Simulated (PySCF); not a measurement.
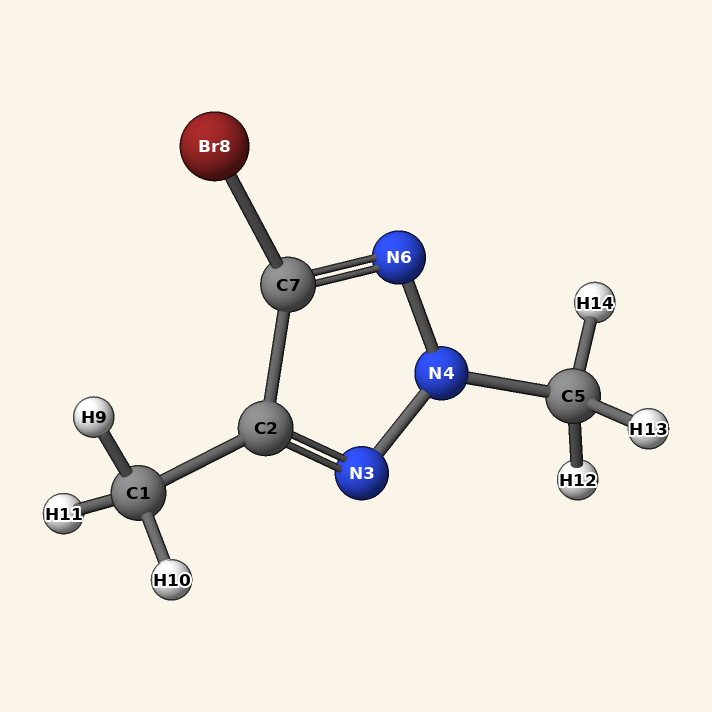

The questions are on isotropic NMR shieldings of the N atoms. Geometry: a frame of a GFN2-xTB molecular-dynamics simulation, not a minimum. Level of theory: GIAO PBE0/pcSseg-1 NMR shielding, non-relativistic, gas phase (PySCF 2.14.0).

List the isotropic NMR shieldings of the N atoms.

```json
{"atom": "N3", "σ (ppm)": "−99.8"}
{"atom": "N4", "σ (ppm)": "4.6"}
{"atom": "N6", "σ (ppm)": "−110.6"}
```

The PBE0/pcSseg-1 NMR shielding run behind this (14 atoms in its input) took 73 s of wall time on one thread (processor not recorded).
